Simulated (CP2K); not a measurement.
# PBE/DZVP-MOLOPT-SR-GTH (core potential) run of Si2H3OF (SMILES F[Si]O[SiH3])

What is the vertical singlet–triplet gap of Si2H3OF at PBE/DZVP-MOLOPT-SR-GTH (core potential)? 

The results are computed with CP2K 2026.2.

1 further run of the same task is left out (set aside as unsound or not needed). Runs told in other sessions of the task aren't counted.

### 1 The structure to begin with

The species is Si2H3OF (7 atoms), meant as a singlet with charge 0. SMILES: `F[Si]O[SiH3]`. The shape is that of a PBE0-D4/def2-TZVP optimisation. This is one conformer, not always the lowest.

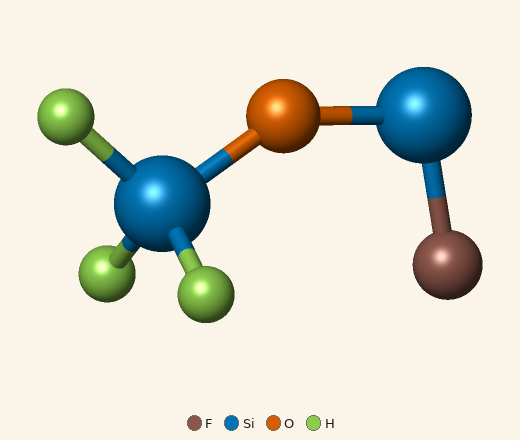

Viewed from a chosen angle; fluorine brown, silicon blue, oxygen orange, hydrogen green.

### 2 The energy at PBE/DZVP-MOLOPT-SR-GTH (core potential)

File gas.inp:

```
&GLOBAL
  PROJECT_NAME gas
  RUN_TYPE ENERGY
  PRINT_LEVEL MEDIUM
&END GLOBAL

&FORCE_EVAL
  METHOD QUICKSTEP
  &DFT
    BASIS_SET_FILE_NAME BASIS_MOLOPT
    POTENTIAL_FILE_NAME GTH_POTENTIALS
    &QS
      METHOD GPW
      EPS_DEFAULT 1.0E-10
    &END QS
    &MGRID
      CUTOFF 400
      REL_CUTOFF 50
      NGRIDS 4
    &END MGRID
    &POISSON
      PERIODIC NONE
      POISSON_SOLVER MULTIPOLE
    &END POISSON
    &SCF
      SCF_GUESS ATOMIC
      EPS_SCF 1.0E-06
      MAX_SCF 150
      ADDED_MOS 10
      &DIAGONALIZATION
        ALGORITHM STANDARD
      &END DIAGONALIZATION
      &MIXING
        METHOD BROYDEN_MIXING
        ALPHA 0.3
        NBUFFER 8
      &END MIXING
    &END SCF
    &XC
      &XC_FUNCTIONAL PBE
      &END XC_FUNCTIONAL
    &END XC
    &PRINT
      &MOMENTS
        PERIODIC F
        REFERENCE COM
        MAX_MOMENT 1
      &END MOMENTS
      &MO ON
        ENERGIES T
        OCCUPATION_NUMBERS T
        NDIGITS 6
        &EACH
          QS_SCF 0
        &END EACH
        ADD_LAST NUMERIC
      &END MO
      &HIRSHFELD OFF
      &END HIRSHFELD
    &END PRINT
  &END DFT
  &SUBSYS
    &CELL
      ABC 9.1 10.7 10.2
      PERIODIC NONE
    &END CELL
    &COORD
      UNIT bohr
      F      1.2081019    -3.4572539     3.0400024
      Si    -0.8101256    -4.0922019     0.8343141
      O     -1.0172396    -1.3917833    -0.6323024
      Si    -0.0483770     1.5818897    -0.7685516
      H     -1.3324459     2.7981175    -2.9394690
      H     -0.7288674     2.9060208     1.6062672
      H      2.7287645     1.6550221    -1.1400718
    &END COORD
    &TOPOLOGY
      &CENTER_COORDINATES
      &END CENTER_COORDINATES
    &END TOPOLOGY
    &KIND F
      BASIS_SET DZVP-MOLOPT-SR-GTH-q7
      POTENTIAL GTH-PBE-q7
    &END KIND
    &KIND Si
      BASIS_SET DZVP-MOLOPT-SR-GTH-q4
      POTENTIAL GTH-PBE-q4
    &END KIND
    &KIND O
      BASIS_SET DZVP-MOLOPT-SR-GTH-q6
      POTENTIAL GTH-PBE-q6
    &END KIND
    &KIND H
      BASIS_SET DZVP-MOLOPT-SR-GTH-q1
      POTENTIAL GTH-PBE-q1
    &END KIND
  &END SUBSYS
&END FORCE_EVAL
```

Launch:

```console
$ OMP_NUM_THREADS=1 cp2k.psmp -i gas.inp -o gas.out
```

Output, cut to the lines that bear on the results:

```text
CP2K| version string:                                       CP2K version 2026.2
[...]
 GLOBAL| Method name                                                        CP2K
[...]
 GLOBAL| Run type                                                         ENERGY
[...]
 DFT| Spin restricted Kohn-Sham (RKS) calculation                            RKS
 DFT| Multiplicity                                                             1
[...]
 DFT| Charge                                                                   0
[...]
 FUNCTIONAL| PBE:
 QS| Method:                                                                 GPW
[...]
 QS| Density cutoff [a.u.]:                                                200.0
[...]
 QS| Relative density cutoff [a.u.]:                                        25.0
[...]
                             - Atoms:                                          7
[...]
                             - Spherical basis functions:                     67
[...]
 Number of electrons:                                                         24
[...]
     1 NoMix/Diag. 0.30E+00    1.5     1.18322302       -49.4346664734 -4.94E+01
[...]
    18 Broy./Diag. 0.30E+00    1.8     0.00000095       -49.9557191485  3.41E-06
  *** SCF run converged in    18 steps ***
[...]
  Overlap energy of the core charge distribution:               0.00000004404503
  Self energy of the core charge distribution:               -130.58604653425192
  Core Hamiltonian energy:                                     36.13786620042129
  Hartree energy:                                              56.16133011562189
  Exchange-correlation energy:                                -11.66886897438233
  Total energy:                                               -49.95571914854603
[...]
                     Mulliken Population Analysis
 #  Atom  Element  Kind  Atomic population                           Net charge
       1     F        1          7.317967                             -0.317967
       2     Si       2          3.450275                              0.549725
       3     O        3          6.477693                             -0.477693
       4     Si       2          3.922482                              0.077518
       5     H        4          0.943305                              0.056695
       6     H        4          0.944009                              0.055991
       7     H        4          0.944270                              0.055730
 # Total charge                             24.000000                  0.000000
[...]
  Dipole moment [Debye]
    X= -0.2859158E+00 Y=  0.5764174E+00 Z= -0.5962363E+00  Total=      0.8772129
 ENERGY| Total FORCE_EVAL ( QS ) energy [hartree]            -49.955719148546031
[...]
```

It took 33 s on 1 thread of AMD EPYC 7R32 (Zen 2), shared host; peak memory 1.5 GiB.

### 3 The triplet, same level

File molecule.xyz:

```xyz
7

F      0.639300    -1.829500     1.608700
Si    -0.428700    -2.165500     0.441500
O     -0.538300    -0.736500    -0.334600
Si    -0.025600     0.837100    -0.406700
H     -0.705100     1.480700    -1.555500
H     -0.385700     1.537800     0.850000
H      1.444000     0.875800    -0.603300
```

File qs.inp:

```
&GLOBAL
  PROJECT qs
  RUN_TYPE ENERGY
  PRINT_LEVEL MEDIUM
&END GLOBAL
&FORCE_EVAL
  METHOD QUICKSTEP
  &DFT
    BASIS_SET_FILE_NAME BASIS_MOLOPT
    POTENTIAL_FILE_NAME GTH_POTENTIALS
    CHARGE 0
    MULTIPLICITY 3
    UNRESTRICTED_KOHN_SHAM T
    &QS
      METHOD GPW
      EPS_DEFAULT 1.0E-10
    &END QS
    # real-space grids
    &MGRID
      CUTOFF 400
      REL_CUTOFF 50
      NGRIDS 4
    &END MGRID
    # no periodic images
    &POISSON
      PERIODIC NONE
      POISSON_SOLVER MULTIPOLE
    &END POISSON
    &SCF
      SCF_GUESS ATOMIC
      EPS_SCF 1.0E-06
      MAX_SCF 30
      &OT ON
        MINIMIZER DIIS
        PRECONDITIONER FULL_ALL
      &END OT
      &OUTER_SCF
        EPS_SCF 1.0E-06
        MAX_SCF 5
      &END OUTER_SCF
    &END SCF
    # functional
    &XC
      &XC_FUNCTIONAL PBE
      &END XC_FUNCTIONAL
    &END XC
    # extra output
    &PRINT
      &MOMENTS
        PERIODIC F
        REFERENCE COM
        MAX_MOMENT 1
      &END MOMENTS
      &MO_CUBES
        NLUMO 5
        NHOMO -1
        WRITE_CUBE F
      &END MO_CUBES
      &HIRSHFELD OFF
      &END HIRSHFELD
    &END PRINT
  &END DFT
  &SUBSYS
    &CELL
      ABC [angstrom] 9.1 10.7 10.2
      PERIODIC NONE
    &END CELL
    &TOPOLOGY
      COORD_FILE_NAME molecule.xyz
      COORD_FILE_FORMAT XYZ
      &CENTER_COORDINATES
      &END CENTER_COORDINATES
    &END TOPOLOGY
    &KIND F
      BASIS_SET DZVP-MOLOPT-SR-GTH-q7
      POTENTIAL GTH-PBE-q7
    &END KIND
    &KIND Si
      BASIS_SET DZVP-MOLOPT-SR-GTH-q4
      POTENTIAL GTH-PBE-q4
    &END KIND
    &KIND O
      BASIS_SET DZVP-MOLOPT-SR-GTH-q6
      POTENTIAL GTH-PBE-q6
    &END KIND
    &KIND H
      BASIS_SET DZVP-MOLOPT-SR-GTH-q1
      POTENTIAL GTH-PBE-q1
    &END KIND
  &END SUBSYS
&END FORCE_EVAL
```

Launch:

```console
$ OMP_NUM_THREADS=1 cp2k.psmp -i qs.inp -o qs.out
```

Output, cut to the lines that bear on the results:

```text
CP2K| version string:                                       CP2K version 2026.2
[...]
 GLOBAL| Method name                                                        CP2K
[...]
 GLOBAL| Run type                                                         ENERGY
[...]
 DFT| Spin unrestricted (spin-polarized) Kohn-Sham calculation               UKS
 DFT| Multiplicity                                                             3
[...]
 DFT| Charge                                                                   0
[...]
 FUNCTIONAL| PBE:
 QS| Method:                                                                 GPW
[...]
 QS| Density cutoff [a.u.]:                                                200.0
[...]
 QS| Relative density cutoff [a.u.]:                                        25.0
[...]
                             - Atoms:                                          7
[...]
                             - Spherical basis functions:                     67
[...]
 Number of electrons:                                                         13
[...]
     1 OT DIIS     0.15E+00    2.4     0.10387491       -47.7016280063 -4.77E+01
[...]
     3 OT DIIS     0.15E+00    2.5     0.00000059       -49.8491600686 -1.21E-08
  *** SCF run converged in     3 steps ***
[...]
  Overlap energy of the core charge distribution:               0.00000004404502
  Self energy of the core charge distribution:               -130.58604653425192
  Core Hamiltonian energy:                                     36.13335575074483
  Hartree energy:                                              56.29136460944912
  Exchange-correlation energy:                                -11.68783393860550
  Total energy:                                               -49.84916006861846
[...]
  Dipole moment [Debye]
    X= -0.5576370E+00 Y= -0.4526906E-01 Z= -0.6650947E+00  Total=      0.8691140
[...]
 WARNING : did not converge in ot_eigensolver
 number of iterations          299  exceeded maximum
 current gradient / target gradient   3.3156067816939793E-005  /    1.0000000000000001E-005
[...]
 HOMO - LUMO gap [eV] :    2.866523
 ENERGY| Total FORCE_EVAL ( QS ) energy [hartree]            -49.849160068618460
[...]
```

Wall time 89 s (1 thread of AMD EPYC 7R32 (Zen 2), shared host); peak memory 1.1 GiB.

### 4 Outcome

Level: PBE/DZVP-MOLOPT-SR-GTH (core potential).

| quantity | value |
| --- | --- |
| singlet: total energy | -49.95572 Eh |
| singlet: dipole moment | 0.88 D |
| singlet: HOMO energy | -6.35 eV |
| singlet: LUMO energy | -2.38 eV |
| singlet: HOMO–LUMO gap | 3.97 eV |
| triplet: total energy | -49.84916 Eh |
| triplet: dipole moment | 0.87 D |
| triplet: HOMO energy (highest over α and β) | -3.60 eV |
| triplet: ⟨S²⟩ | 2.002 |
| vertical energy of the triplet above the singlet | 2.900 eV |

In words: At this shape the triplet lies 2.90 eV (67 kcal/mol) above the singlet.
